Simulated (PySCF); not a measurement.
# C4H8BF3O (B(THF)F3): what the fields show

The calculation's input:

```
{"job": {"kind": "uv", "xc": "CAM-B3LYP", "basis": "def2-SVPD", "ip": false, "nstates": 10}, "charge": 0, "multiplicity": 1}
B      0.409393     0.527583    -2.095732
O      0.356298     0.584941    -0.444928
C      1.111703    -0.437994     0.247191
C      0.353461    -0.639406     1.542398
C     -1.090619    -0.407656     1.107072
C     -0.954547     0.758843     0.149936
H      2.140306    -0.073958     0.357180
H      1.108422    -1.339794    -0.383217
H      0.528046    -1.635867     1.970957
H      0.657831     0.109800     2.290716
H     -1.474923    -1.289576     0.571626
H     -1.770756    -0.186177     1.940928
H     -1.689591     0.777279    -0.663341
H     -0.952327     1.733369     0.660137
F      1.736676     0.420343    -2.343107
F     -0.184256     1.689872    -2.458628
F     -0.313656    -0.592183    -2.388940
```

Launched as:

```sh
OMP_NUM_THREADS=1 python probes_run.py task.json out
```

Geometry: PBE0-D3(BJ)/def2-SVP.

All numbers below come from CAM-B3LYP/def2-SVPD, SCF density, gas phase (PySCF 2.14.0).

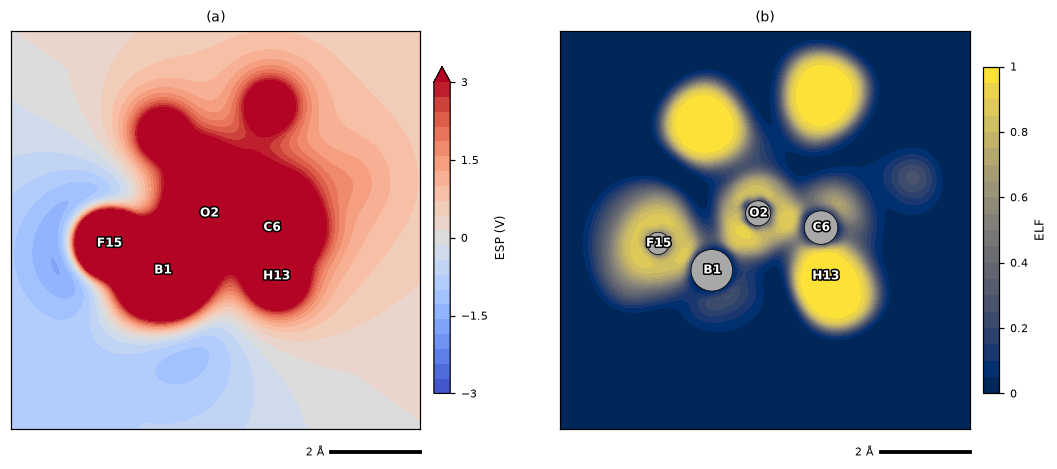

Figure 1. (a) electrostatic potential; (b) electron localisation function on the plane of atoms B1, O2 and C6. Grey discs cover the atomic cores in the ELF map.

**Read the bonding off the picture.**

Atoms in the plane: B, O, C, H and F. B–F (1.35 Å): the ELF peaks at about 0.85 between the atoms; a shared but strongly polarised pair. C–O (1.45 Å): the ELF peaks at about 0.90 between the atoms, as expected for a shared but strongly polarised pair. B–O (1.65 Å): the ELF peaks at about 0.95 between the atoms; a polar covalent bond. C–H (1.10 Å): the ELF climbs to about 1 towards the hydrogen, as it does in any bond to H (a covalent bond by its length). The ELF also peaks beside F15, away from the bonds: lone-pair regions. In this plane, outside the dense part of the molecule, the potential is most negative (−1.6 V) near F15.

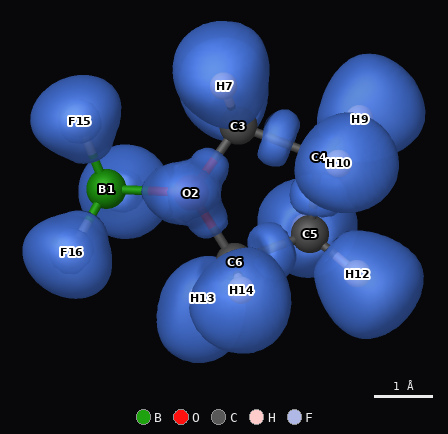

Figure 2. Isosurface of the electron localisation function at 0.75 (blue), seen across its widest extent. Core shells and regions of very low density are left out.

**Describe the localisation domains.**

The ELF exceeds this value in three regions between bonded C–C atoms (shared pairs), eight regions around hydrogen nuclei, three regions on F in which the atom's valence shell and bonds are merged and one region on O in which the atom's valence shell and bonds are merged.

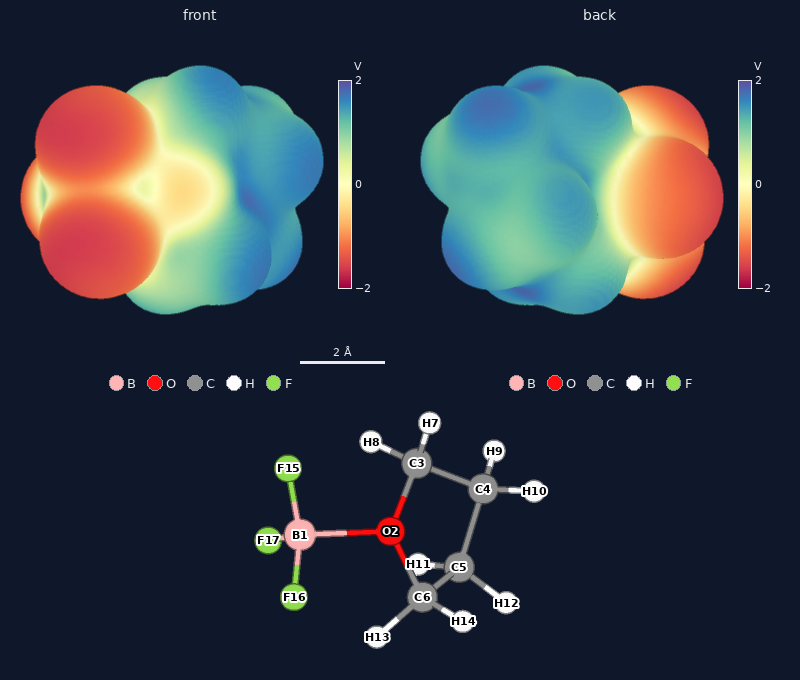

Figure 3. The molecular electrostatic potential painted on the density surface at 0.004 e/bohr³, seen from the front and from behind; red is negative and blue positive. The bare structure is drawn below in the same view.

**Which sites attract a positive test charge, and which a negative one?**

A positive charge is drawn to the negative regions and a negative charge to the positive ones. The most negative region (about −1.6 V) lies over F15 and F16, the most positive (about +1.8 V) over the C and H atoms.

**What dipole moment does the calculation give?**

Its dipole moment is 6.42 D.

Timing: the TDDFT CAM-B3LYP/def2-SVPD run behind this (17 atoms in its input) needed 76 s (wall time) on one thread of Arm Neoverse V2, with a peak memory of 1.1 GiB. The host was shared, so the time is rough.
